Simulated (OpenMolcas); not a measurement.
**H3ISn (SMILES [SnH3][I]) at CISD/def2-SVP (core potential)**

What is the energy difference between two shapes of H3ISn at CISD/def2-SVP (core potential)? 

The results are computed with OpenMolcas 26.06.

**1. The structure to begin with**

H3ISn has 5 atoms, charge 0, and is taken as a singlet. SMILES: `[SnH3][I]`. Geometry: a GFN2-xTB relaxation, a rough one for these elements and not checked as a minimum.

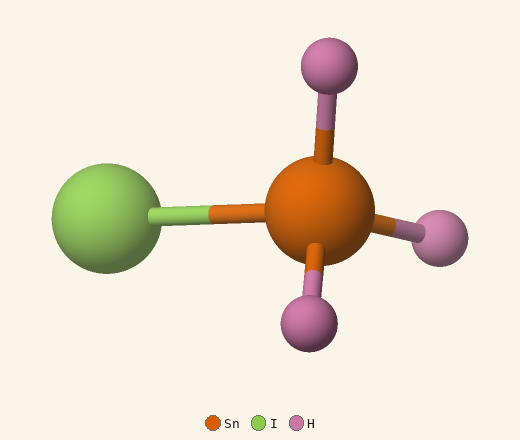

Viewed from a chosen angle; tin orange, iodine green, hydrogen pink.

**2. The energy at CISD/def2-SVP (core potential)**

Contents of coord.xyz:

```xyz
5

Sn    -0.186760     0.097740    -0.101490
I      1.931870    -1.007920     1.050250
H     -1.396810     0.162050     1.046980
H     -0.612690    -0.875680    -1.389590
H      0.264390     1.623800    -0.606150
```

Contents of test.inp:

```
&GATEWAY
COORD=coord.xyz
BASIS=def2-SVP
GROUP=NoSym
&SEWARD
&SCF
PRORBITALS=1 2
&MOTRA
FROZEN=8
&GUGA
ELECTRONS=34
SPIN=1
INACTIVE=17
ACTIVE=0
CIALL=1
&CPF
SDCI
```

On the command line:

```sh
$ export MOLCAS_MEM=1860
$ pymolcas test.inp > test.log
```

The program printed:

```text
--- Start Module: gateway ---

                                              &GATEWAY

                       available to each process: 1.9 GB of memory, 1 thread

++    Symmetry information:
      ---------------------

                    Character Table for C1

                             E
                    a        1  x, y, xy, Rz, z, xz, Ry, yz, Rx, I
--

++    Basis set information:
      ----------------------

      Basis set label: SN.DEF2-SVP....ECP.....

      Electronic valence basis set:
      ------------------
      Associated Effective Charge  22.000000 au
      Associated Actual Charge     50.000000 au
      Nuclear Model: Point charge

      Shell  nPrim  nBasis  Cartesian Spherical Contaminant
         s      10       4        X
         p       7       4        X
         d       6       2                 X

[... 145 lines left out ...]
      Nuclear repulsion energy =  142.45391436
[... 41 lines left out ...]
                                   SCF        iterations: Energy and convergence statistics
[... 18 lines left out ...]
 *                                             SCF/KS-DFT Program, Final results                                             *
[... 121 lines left out ...]
      Dipole Moment (debye):
[... 38 lines left out ...]
      Nuclear repulsion energy =  142.45391436
[... 184 lines left out ...]
  ITER      TOTAL ENERGY          CORR ENERGY           DECREASE
[... 8 lines left out ...]
     FINAL CI ENERGY          -512.00557295
[... 24 lines left out ...]
      Title:  SDCI natural orbitals
[... 59 lines left out ...]
      Total electronic charge=   50.000000

      Total            charge=    0.000000
--

++    Molecular properties:
      ---------------------

      Dipole Moment (debye):
      Origin of the operator (angstrom)=    0.8846   -0.4614    0.4810
                   X= -1.7229E+00               Y=  9.0072E-01               Z= -9.3644E-01           Total=  2.1579E+00
      Quadrupole Moment (debye*angstrom):
      Origin of the operator (angstrom)=    0.8846   -0.4614    0.4810
                  XX= -5.3540E+01              XY= -1.0267E+00              XZ=  1.0671E+00              YY= -5.4967E+01
                  YZ= -5.5859E-01              ZZ= -5.4924E+01
      In traceless form (debye*angstrom)
                  XX=  1.4052E+00              XY= -1.5401E+00              XZ=  1.6007E+00              YY= -7.3477E-01
                  YZ= -8.3789E-01              ZZ= -6.7041E-01
--

--- Stop Module: cpf /rc=_RC_ALL_IS_WELL_ ---
--- Module cpf spent 16 seconds ---

.##################.
.# Happy landing! #.
.##################.

    Timing: Wall=22.07 User=20.74 System=1.30
```

Run time: 23 s. Hardware: 1 thread of Intel Xeon Platinum 8259CL at 2.50GHz (Skylake/Cascade Lake), shared host; peak memory 0.41 GiB.

**3. The distorted shape at the same level**

Contents of coord.xyz:

```xyz
5

Sn    -0.230457     0.071205    -0.136724
I      1.752453    -1.147148     0.999859
H     -1.529141     0.301389     1.164537
H     -0.687426    -0.876030    -1.386418
H      0.324573     1.460403    -0.798219
```

Contents of test.inp:

```
&GATEWAY
COORD = coord.xyz
BASIS = def2-SVP
GROUP = NoSym
&SEWARD
&SCF
PRORBITALS = 1 2
&MOTRA
FROZEN = 8
&GUGA
ELECTRONS = 34
SPIN = 1
INACTIVE = 17
ACTIVE = 0
CIALL = 1
&CPF
SDCI
```

On the command line:

```sh
$ export MOLCAS_MEM=1860
$ pymolcas test.inp > test.log
```

The program printed:

```text
--- Start Module: gateway ---

                                              &GATEWAY

                       available to each process: 1.9 GB of memory, 1 thread

++    Symmetry information:
      ---------------------

                    Character Table for C1

                             E
                    a        1  x, y, xy, Rz, z, xz, Ry, yz, Rx, I
--

++    Basis set information:
      ----------------------

      Basis set label: SN.DEF2-SVP....ECP.....

      Electronic valence basis set:
      ------------------
      Associated Effective Charge  22.000000 au
      Associated Actual Charge     50.000000 au
      Nuclear Model: Point charge

      Shell  nPrim  nBasis  Cartesian Spherical Contaminant
         s      10       4        X
         p       7       4        X
         d       6       2                 X

[... 145 lines left out ...]
      Nuclear repulsion energy =  144.82087954
[... 41 lines left out ...]
                                   SCF        iterations: Energy and convergence statistics
[... 18 lines left out ...]
 *                                             SCF/KS-DFT Program, Final results                                             *
[... 99 lines left out ...]
      Dipole Moment (debye):
[... 38 lines left out ...]
      Nuclear repulsion energy =  144.82087954
[... 184 lines left out ...]
  ITER      TOTAL ENERGY          CORR ENERGY           DECREASE
[... 8 lines left out ...]
     FINAL CI ENERGY          -511.99489024
[... 24 lines left out ...]
      Title:  SDCI natural orbitals
[... 59 lines left out ...]
      Total electronic charge=   50.000000

      Total            charge=    0.000000
--

++    Molecular properties:
      ---------------------

      Dipole Moment (debye):
      Origin of the operator (angstrom)=    0.7719   -0.5450    0.4382
                   X= -1.2833E+00               Y=  8.8388E-01               Z= -9.4745E-01           Total=  1.8237E+00
      Quadrupole Moment (debye*angstrom):
      Origin of the operator (angstrom)=    0.7719   -0.5450    0.4382
                  XX= -5.4262E+01              XY= -8.9419E-01              XZ=  1.2264E+00              YY= -5.4774E+01
                  YZ= -6.9575E-01              ZZ= -5.5035E+01
      In traceless form (debye*angstrom)
                  XX=  6.4255E-01              XY= -1.3413E+00              XZ=  1.8397E+00              YY= -1.2528E-01
                  YZ= -1.0436E+00              ZZ= -5.1727E-01
--

--- Stop Module: cpf /rc=_RC_ALL_IS_WELL_ ---
--- Module cpf spent 19 seconds ---

.##################.
.# Happy landing! #.
.##################.

    Timing: Wall=25.32 User=23.89 System=1.40
```

It took 26 s on 1 thread of Intel Xeon Platinum 8259CL at 2.50GHz (Skylake/Cascade Lake), shared host; peak memory 0.41 GiB.

**4. Outcome**

Level: CISD/def2-SVP (core potential), 8 core orbitals frozen.

```
                                                    quantity          value
                                   first shape: total energy  -512.00557 Eh
             first shape: dipole moment (mean-field density)         2.34 D
            first shape: HOMO energy (Hartree–Fock orbitals)       -9.99 eV
            first shape: LUMO energy (Hartree–Fock orbitals)        2.01 eV
          first shape: HOMO–LUMO gap (Hartree–Fock orbitals)       12.00 eV
    first shape: correlation energy (8 core orbitals frozen)     -240.9 mEh
                               distorted shape: total energy  -511.99489 Eh
         distorted shape: dipole moment (mean-field density)         1.98 D
        distorted shape: HOMO energy (Hartree–Fock orbitals)      -10.06 eV
        distorted shape: LUMO energy (Hartree–Fock orbitals)        2.20 eV
      distorted shape: HOMO–LUMO gap (Hartree–Fock orbitals)       12.26 eV
distorted shape: correlation energy (8 core orbitals frozen)     -241.4 mEh
                      energy change with the atoms displaced       0.291 eV
```

In words: With the atoms displaced the energy rises by 0.29 eV (28.0 kJ/mol). The first shape isn't relaxed at this level, so the change isn't measured from a minimum. Mulliken charges (first shape) of the mean-field density run from -0.32 on I2 to +0.72 on Sn1. Mulliken charges (distorted shape) of the mean-field density run from -0.30 on I2 to +0.70 on Sn1; they depend strongly on the basis.
